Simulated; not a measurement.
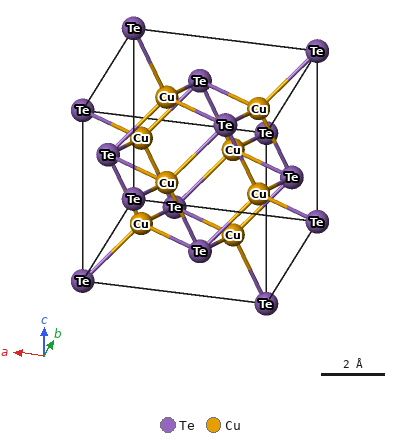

**Figure 1.** The structure as given in the input (ball-and-stick view of the cell 4 times as large as that of the calculation, set on its symmetry axes, seen at an oblique angle). An atom can appear more than once, as a periodic image.

## Single-point calculation, with input and output: Cu$_{2}$Te (part 1 of 2)

- system: Cu$_{2}$Te (3 atoms in the cell)
- method: DFT, HSE06, plane waves, PAW, no spin polarisation (unnamed code)

The structure was built on a prototype by a generator. The geometry comes from this level: r2SCAN.

### Log
```
Warning: output.stress: scf.convergence.dr2_threshold = 1e-7 eV (the SCF's general default) is looser than the 3e-10 eV advised for a printed stress (1e-10 eV for each atom of the cell: 3). What an SCF threshold leaves in a stress goes as its square root, and in the free energy as the threshold itself, and one threshold admits the most on a small cell: of the crystals measured, under no hybrid functional and no lock of the moments, on runs that ended without the residual-converged pass, on stresses that held no estimate of that error, the worst erred by over 100 MPa in a component at 1e-7 eV an atom and by under 5 at 1e-10. Set scf.convergence.dr2_threshold to 3e-10 eV or tighter. The threshold is an SCF's pass mark: one that does not reach it within its budget of iterations ends unconverged, or closes short of it on a stop that the run arms, and scf.convergence.dr2_threshold's page says what that costs each kind of run
Warning: output.stress: scf.exx.energy_threshold = 1e-6 eV is looser than the 3e-8 eV advised for a stress under a hybrid functional (1e-8 eV for each atom of the cell: 3). Every SCF of the exchange loop can meet its threshold on dr2 while the loop round them stops early: no threshold on dr2 bounds what that leaves in the stress. Set scf.exx.energy_threshold to 3e-8 eV or tighter. The threshold is the loop's pass mark: a loop that does not reach it within its budget of cycles ends unconverged, and scf.exx.energy_threshold's page has the law
scf.n_extra_bands = 4 over 27 filled bands (N_el = 54.0): the run solves 31 bands
Engine: dft, aarch64-unknown-linux-gnu
Pseudopotentials: kind: paw
Pseudopotential: Te, paw, valence charge 16, recommended cutoff 420 eV (normal), Te.paw
Pseudopotential: Cu, paw, valence charge 19, recommended cutoff 420 eV (normal), Cu.paw
Functional definition: HSE06
  parameter a = 0.25
  parameter omega = 0.11/bohr
  exchange = pbe_x - a*pbe_x_sr(omega) + a*exact_x_sr(omega)
  correlation = pbe_c
Crystal: 3 atoms, lattice volume = 57.281 Å³
Basis set: ecut = 420 eV, 1139 PW (Γ), exchange–correlation on 60×60×60 points (8 copies of the dense FFT grid, shifted against one another)
Bands: 31, of which v1, the nominal top of the filled ones, is band 27 counted from 1 (26 counted from 0)
Symmetry: 48 space group operations
Space group: Fm-3m (ITA 225), of the structure as read, at distance tolerance 3.9e-5 Å
k-points: 8 of 64
Non-local potential: Te, projectors of the file, l = 0: 2, l = 1: 2, l = 2: 2, l = 3: 2
Non-local potential: Cu, projectors of the file, l = 0: 3, l = 1: 2, l = 2: 3, l = 3: 1
PAW form: soft (Blöchl's): semilocal exchange-correlation on the pseudo side does not see the compensation charge
PAW frozen core: Te, regenerated for the run's functional, and the local potential with it (the file was generated under x = pbe(κ = 0.804, μ = 0.2195149727645171), c = pbe(β = 0.06672455060314922))
PAW frozen core: Cu, regenerated for the run's functional, and the local potential with it (the file was generated under x = pbe(κ = 0.804, μ = 0.2195149727645171), c = pbe(β = 0.06672455060314922))
PAW one-centre angular grid: Te, 590 points (default); XC on 64 Gauss nodes
PAW one-centre angular grid: Cu, 590 points (default); XC on 64 Gauss nodes
Initial density: superposition of atomic densities (neutral atoms: chi_scale 0, normalization atom), corrected by the library's trained network
Initial wavefunctions: pseudopotential atomic-orbital guess
Functional: x = pbe(κ = 0.804, μ = 0.2195149727645171), c = pbe(β = 0.06672455060314922), warm-up for x = pbe(κ = 0.804, μ = 0.2195149727645171) + 0.25 (exact − pbe) at short range (hse, ω = 0.20786987370883472 Å⁻¹), c = pbe(β = 0.06672455060314922); HSE06 as pw.x's `hse` composes it (authors' and Libxc's form: `xc: wpbeh`)
SCF iter   1: F=—  HF=-20229.754886 eV  |F-HF|=—  |Δ(HF+E_count)|=         —  Δρ=1.39e-3  dr2=1.48e-3  ethr=1.77e-3  ⟨swp⟩=7.2  Hψ=1037  notcnv=0
preconditioner: auto → none  [insulator: Δε(μ)=0.128 eV  Ē_g=7.454 eV  σ=0.020 eV  W_gap=0.53  n_scr=14 (ndim 8)  ℏωp=26.0 eV  f_vac=0.084  D(μ)=1.73/eV (n_scr^D=14)]
SCF iter   2: F=—  HF=-20229.755846 eV  |F-HF|=—  |Δ(HF+E_count)|=   9.59e-4  Δρ=2.25e-3  dr2=1.61e-3  ethr=2.74e-6  ⟨swp⟩=4.8  Hψ=814  notcnv=0  defer=2
SCF iter   3: F=—  HF=-20229.755752 eV  |F-HF|=—  |Δ(HF+E_count)|=   9.43e-5  Δρ=1.07e-3  dr2=5.02e-4  ethr=2.74e-6  ⟨swp⟩=4.0  Hψ=658  notcnv=0
SCF iter   4: F=—  HF=-20229.755749 eV  |F-HF|=—  |Δ(HF+E_count)|=   2.96e-6  Δρ=3.88e-4  dr2=8.38e-5  ethr=9.29e-7  ⟨swp⟩=3.0  Hψ=517  notcnv=0
iter 5 solved again at ethr=4.79e-9 eV; its pass at ethr=1.55e-7 eV (dr2=2.59e-6 eV) is discarded
SCF iter   5: F=—  HF=-20229.755777 eV  |F-HF|=—  |Δ(HF+E_count)|=   2.84e-5  Δρ=6.41e-5  dr2=2.57e-6  ethr=4.79e-9  ⟨swp⟩=3.6  Hψ=1105  notcnv=0
SCF iter   6: F=—  HF=-20229.755781 eV  |F-HF|=—  |Δ(HF+E_count)|=   3.63e-6  Δρ=2.13e-5  dr2=2.02e-7  ethr=4.76e-9  ⟨swp⟩=4.0  Hψ=595  notcnv=0
SCF iter   7: F=—  HF=-20229.755781 eV  |F-HF|=—  |Δ(HF+E_count)|=   4.07e-7  Δρ=3.28e-6  dr2=4.72e-9  ethr=3.75e-10  ⟨swp⟩=3.1  Hψ=554  notcnv=0
SCF iter   8: F=—  HF=-20229.755781 eV  |F-HF|=—  |Δ(HF+E_count)|=   1.83e-8  Δρ=1.66e-6  dr2=1.23e-9  ethr=8.73e-12  ⟨swp⟩=4.1  Hψ=741  notcnv=0
SCF iter   9: F=-20229.755781 eV  HF=-20229.755781 eV  |F-HF|=5.09e-11  |Δ(HF+E_count)|=  2.18e-11  Δρ=5.13e-7  dr2=1.19e-10  ethr=2.27e-12  ⟨swp⟩=3.0  Hψ=499  notcnv=0
SCF 1 converged in 9 iterations: F = -20229.755781 eV  dr2 = 1.19e-10
  greatest PAW one-centre occupation: 1.000 electrons in one spin orbital (limit 2), on the Cu atom at site 2 (counted from 0), in its partial waves of l = 0
Initial density: handed on by an earlier stage of this run
Initial wavefunctions: those handed on with the density
Functional: x = pbe(κ = 0.804, μ = 0.2195149727645171) + 0.25 (exact − pbe) at short range (hse, ω = 0.20786987370883472 Å⁻¹), c = pbe(β = 0.06672455060314922); HSE06 as pw.x's `hse` composes it (authors' and Libxc's form: `xc: wpbeh`)
Exchange kernel: α = 0.2500, screened, ω = 0.2079 Å⁻¹, Wigner–Seitz truncation, v(0) = 1035.8791 eV·Å³, q-mesh 4×4×4, nearest image of the exchange supercell L = 17.31 Å, pair-density grid 18×18×18, without the augmentation charges, whose exchange is taken in its separable form by FFT convolution over the k-point mesh (sized by the pseudopotential files, 24×24×24 at the most), smooth part of the exact exchange by density-matrix convolution
Frozen-core exchange: fock
iter 1 solved again at ethr=1.55e-3 eV; its pass at ethr=1.00e-1 eV (dr2=8.39e-1 eV) is discarded
SCF iter   1: F=—  HF=-20233.021595 eV  |F-HF|=—  |Δ(HF+E_count)|=         —  Δρ=4.98e-2  dr2=8.75e-1  ethr=1.55e-3  ⟨swp⟩=2.8  Hψ=999  notcnv=0
preconditioner: auto → none  [insulator: Δε(μ)=0.978 eV  Ē_g=9.761 eV  σ=0.020 eV  W_gap=1.00  n_scr=14 (ndim 8)  ℏωp=26.0 eV  f_vac=0.080  D(μ)=0.00/eV (n_scr^D=0)]
SCF iter   2: F=—  HF=-20232.948043 eV  |F-HF|=—  |Δ(HF+E_count)|=   7.36e-2  Δρ=2.83e-2  dr2=2.86e-1  ethr=1.55e-3  ⟨swp⟩=4.0  Hψ=753  notcnv=0
SCF iter   3: F=—  HF=-20232.856450 eV  |F-HF|=—  |Δ(HF+E_count)|=   9.16e-2  Δρ=6.34e-3  dr2=1.48e-2  ethr=5.11e-4  ⟨swp⟩=4.0  Hψ=657  notcnv=0
SCF iter   4: F=—  HF=-20232.854113 eV  |F-HF|=—  |Δ(HF+E_count)|=   2.34e-3  Δρ=1.12e-3  dr2=3.71e-4  ethr=2.73e-5  ⟨swp⟩=3.4  Hψ=541  notcnv=0
SCF iter   5: F=—  HF=-20232.853938 eV  |F-HF|=—  |Δ(HF+E_count)|=   1.75e-4  Δρ=3.62e-4  dr2=5.56e-5  ethr=6.49e-7  ⟨swp⟩=4.2  Hψ=753  notcnv=0
SCF iter   6: F=-20232.853909 eV  HF=-20232.853918 eV  |F-HF|=8.80e-6  |Δ(HF+E_count)|=   2.00e-5  Δρ=8.79e-5  dr2=2.90e-6  ethr=1.01e-7  ⟨swp⟩=3.0  Hψ=498  notcnv=0
SCF 2 stopped early in 6 iterations: F = -20232.853909 eV  dr2 = 2.90e-6
  greatest PAW one-centre occupation: 1.000 electrons in one spin orbital (limit 2), on the Cu atom at site 2 (counted from 0), in its partial waves of l = 1
hybrid outer 1: dexx = +4.482e-2 eV, tail = 2.77e-4 eV
Exchange kernel: α = 0.2500, screened, ω = 0.2079 Å⁻¹, Wigner–Seitz truncation, v(0) = 1035.8791 eV·Å³, q-mesh 4×4×4, nearest image of the exchange supercell L = 17.31 Å, pair-density grid 18×18×18, without the augmentation charges, whose exchange is taken in its separable form by FFT convolution over the k-point mesh (sized by the pseudopotential files, 24×24×24 at the most), smooth part of the exact exchange by density-matrix convolution
Frozen-core exchange: fock
SCF iter   1: F=—  HF=-20232.853777 eV  |F-HF|=—  |Δ(HF+E_count)|=         —  Δρ=1.64e-4  dr2=6.52e-6  ethr=2.56e-6  ⟨swp⟩=3.2  Hψ=525  notcnv=0
preconditioner: auto → none  [insulator: Δε(μ)=0.933 eV  Ē_g=9.312 eV  σ=0.020 eV  W_gap=1.00  n_scr=14 (ndim 8)  ℏωp=26.0 eV  f_vac=0.089  D(μ)=0.00/eV (n_scr^D=0)]
SCF iter   2: F=—  HF=-20232.853782 eV  |F-HF|=—  |Δ(HF+E_count)|=   5.72e-6  Δρ=1.40e-4  dr2=7.74e-6  ethr=1.19e-8  ⟨swp⟩=4.0  Hψ=789  notcnv=0
SCF iter   3: F=—  HF=-20232.853781 eV  |F-HF|=—  |Δ(HF+E_count)|=   1.86e-6  Δρ=2.28e-5  dr2=1.63e-7  ethr=1.19e-8  ⟨swp⟩=3.6  Hψ=564  notcnv=0
SCF iter   4: F=—  HF=-20232.853781 eV  |F-HF|=—  |Δ(HF+E_count)|=   7.71e-8  Δρ=2.36e-5  dr2=1.91e-7  ethr=2.93e-10  ⟨swp⟩=4.0  Hψ=722  notcnv=0
SCF iter   5: F=—  HF=-20232.853781 eV  |F-HF|=—  |Δ(HF+E_count)|=   5.59e-8  Δρ=5.76e-6  dr2=1.15e-8  ethr=2.93e-10  ⟨swp⟩=4.0  Hψ=624  notcnv=0
SCF iter   6: F=-20232.853781 eV  HF=-20232.853781 eV  |F-HF|=3.27e-10  |Δ(HF+E_count)|=   4.77e-9  Δρ=8.22e-7  dr2=2.77e-10  ethr=2.09e-11  ⟨swp⟩=3.6  Hψ=587  notcnv=0
SCF 3 converged in 6 iterations: F = -20232.853781 eV  dr2 = 2.77e-10
  Residual-converged pass: ⟨swp⟩=3.0  Hψ=486  notcnv=0  max |occ|·‖R‖ = 2.4e-6 eV (tolerance 2.4e-6 eV)  dr2=2.67e-10  dr2_onsite=9.81e-11  max |Δocc| = 1.1e-19
hybrid outer 2: dexx = +1.969e-6 eV, tail = 1.36e-7 eV, Δε = 9.17e-3 eV (about 3.32e-4 eV left of the loop's levels)
Exchange kernel: α = 0.2500, screened, ω = 0.2079 Å⁻¹, Wigner–Seitz truncation, v(0) = 1035.8791 eV·Å³, q-mesh 4×4×4, nearest image of the exchange supercell L = 17.31 Å, pair-density grid 18×18×18, without the augmentation charges, whose exchange is taken in its separable form by FFT convolution over the k-point mesh (sized by the pseudopotential files, 24×24×24 at the most), smooth part of the exact exchange by density-matrix convolution
Frozen-core exchange: fock
SCF iter   1: F=—  HF=-20232.853781 eV  |F-HF|=—  |Δ(HF+E_count)|=         —  Δρ=7.12e-6  dr2=1.84e-8  ethr=1.26e-9  ⟨swp⟩=4.4  Hψ=543  notcnv=0
preconditioner: auto → none  [insulator: Δε(μ)=0.934 eV  Ē_g=9.313 eV  σ=0.020 eV  W_gap=1.00  n_scr=14 (ndim 8)  ℏωp=26.0 eV  f_vac=0.089  D(μ)=0.00/eV (n_scr^D=0)]
SCF iter   2: F=—  HF=-20232.853781 eV  |F-HF|=—  |Δ(HF+E_count)|=   2.75e-9  Δρ=4.97e-6  dr2=8.73e-9  ethr=3.29e-11  ⟨swp⟩=4.0  Hψ=716  notcnv=0
SCF iter   3: F=-20232.853781 eV  HF=-20232.853781 eV  |F-HF|=2.58e-10  |Δ(HF+E_count)|=   2.58e-9  Δρ=1.40e-6  dr2=6.83e-10  ethr=1.57e-11  ⟨swp⟩=4.0  Hψ=589  notcnv=0
SCF 4 converged in 3 iterations: F = -20232.853781 eV  dr2 = 6.83e-10
  Residual-converged pass: ⟨swp⟩=2.6  Hψ=468  notcnv=0  max |occ|·‖R‖ = 2.3e-6 eV (tolerance 2.4e-6 eV)  dr2=6.86e-10  dr2_onsite=4.46e-10  max |Δocc| = 2.7e-20
```

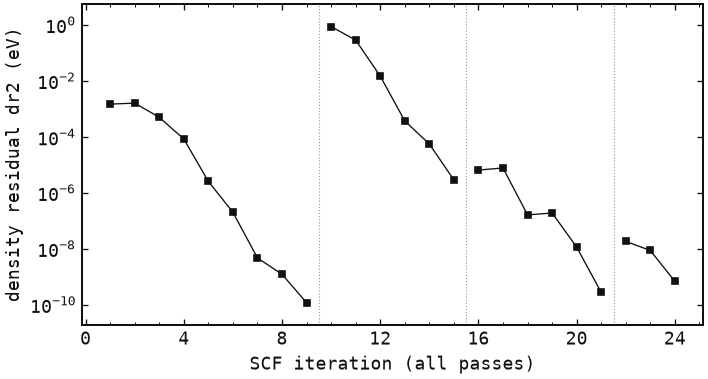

**Figure 2.** Convergence of the self-consistent field: density residual dr2 against the SCF iteration. The run starts with a semilocal functional; after that each stretch between dotted lines is one SCF of the hybrid functional between two exact rebuilds of the exchange operator by the outer loop. Early passes are stopped at a loose threshold. The passes take 9, 6, 6 and 3 iterations.

```
hybrid outer 3: dexx = +4.058e-9 eV, tail = 2.32e-9 eV, Δε = 2.85e-4 eV (about 5.87e-5 eV left of the loop's levels), ΔF = 2.31e-17 eV/Å (tail 1.10e-17)
hybrid SCF converged: 3 outer / 15 inner (+9 warm-up), last move |dexx| = 4.06e-9 eV, tail = 2.32e-9 eV
Stability not checked: this state was not tested for a lower state beside it, because the functional holds exact exchange (a hybrid, or Hartree-Fock), whose exchange loop this test does not read (fock_operator; see scf.lower_state_search)
Free energy (F): -20232.853781 eV
Frozen-core exchange: fock
Harris-Foulkes:  -20232.853781 eV  (|F-HF|=2.58e-10)
Internal energy: -20232.853781 eV  (E = F + TS)
E sigma→0 (E₀):  -20232.853781 eV
Fermi energy:    12.845328 eV
--- Per-component energies (eV) ---
  E_band       = -1234.524339
  E_kinetic    = 784.515951
  E_local      = -11035.601227  (includes V_loc(G=0)·N_el)
  E_nonlocal   = 513.875608
  E_hartree    = 5185.174005
  E_xc         = -240.997670
  E_vxc        = -263.864855  (∫ρ·V_xc dr)
  E_exx        = -264.345574  (= α·E_x^exact, valence–valence)
  E_paw        = -7825.839222  (= ΣΔE_a)
  E_vpaw       = -1075.105217  (= ΣTr[D̂ρ^β])
  E_aug_tail   = 0.000458  (compensation charges beyond the density's cutoff)
  E_ewald      = -7349.004871
  E_core_change = -0.631241  (= ΣΔE_core)
  E_smearing   = -0.000000  (= −TS)
  E_closure    = 0.000001  (closes the sum)
  Σ components = -20232.853781   (vs F -20232.853781, Δ=-3.64e-12)
--- Forces (eV/Å), atoms counted from 1 ---
  atom   1  Te    -0.00000000    -0.00000000    -0.00000000
  atom   2  Cu    -0.00000000    -0.00000000    -0.00000000
  atom   3  Cu    -0.00000000    -0.00000000    -0.00000000
  max |Σ_I F_I| component: 5.09e-17 eV/Å
```

Cost: the HSE06 single point behind this (3 atoms in its input) took 16 s of wall time on 4 threads of Arm Neoverse N1, with a peak memory of 0.85 GiB. Command: `dft run input.yaml --threads 4 --pin off --max-ram 3686MiB --backend cpu --events-out ev --progress --plain --runs-dir out`. The host was shared, so the time is rough. The unnamed code was a development build.
